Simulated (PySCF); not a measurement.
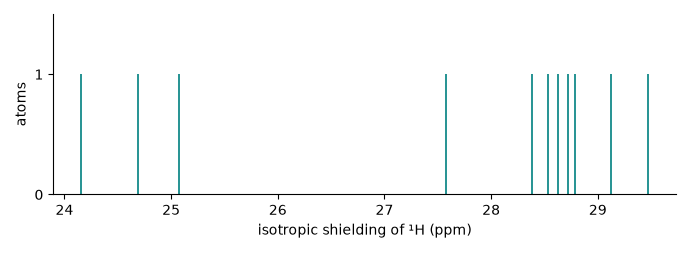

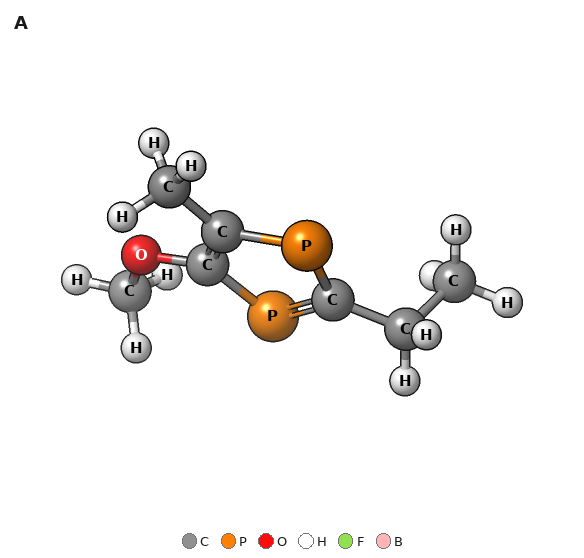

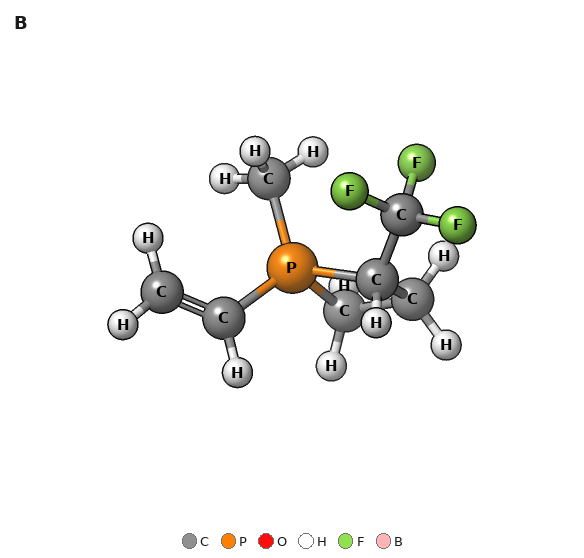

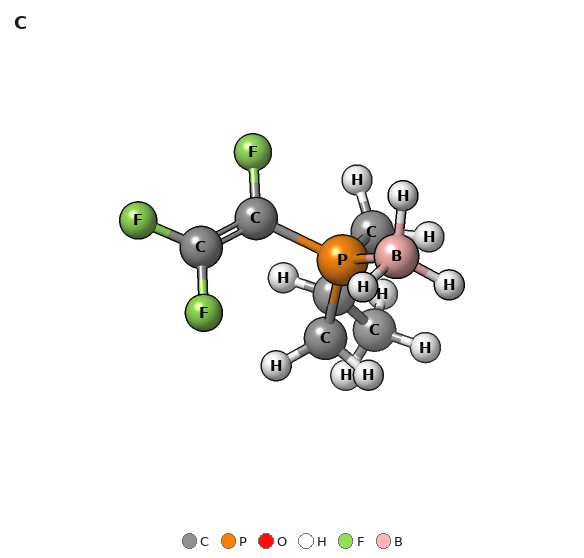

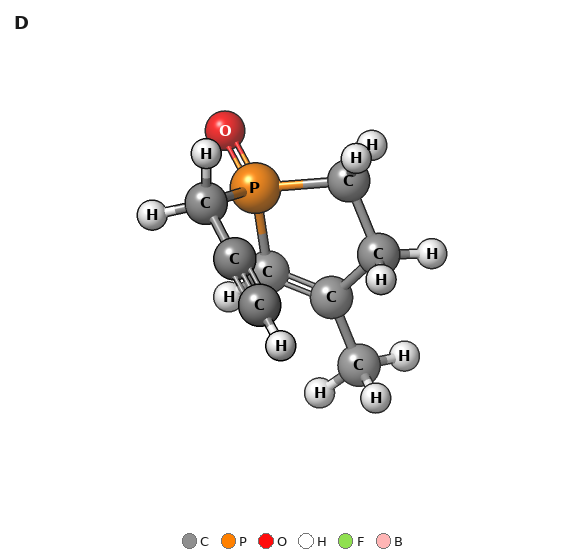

The sticks are computed shieldings of one of the molecules, for one fixed geometry (GFN2-xTB) with near-equal lines merged to their mean. Low shielding means a high chemical shift. Method: GIAO PBE0/pcSseg-1 NMR shielding, non-relativistic, gas phase (PySCF 2.14.0).

**Match the spectrum to a structure.**

B, `C=C[P@+]1(C)CC[C@H]1C(F)(F)F`. Its 11 H atoms give lines at 24.16, 24.69, 25.07, 27.58, 28.38, 28.54, 28.63, 28.72, 28.79, 29.12, 29.47 ppm.

The geometry is semi-empirical. Around B, P such bond lengths and angles can be off by a tenth of an ångström or more and by several degrees, and values that hang on the shape move with them.

Run times: 4 timed runs behind this (PBE0/pcSseg-1 NMR shielding; inputs of 21 to 22 atoms) took 43 to 70 s of wall time each, on one thread of Arm Neoverse V2. The hosts were shared, so the times are rough.
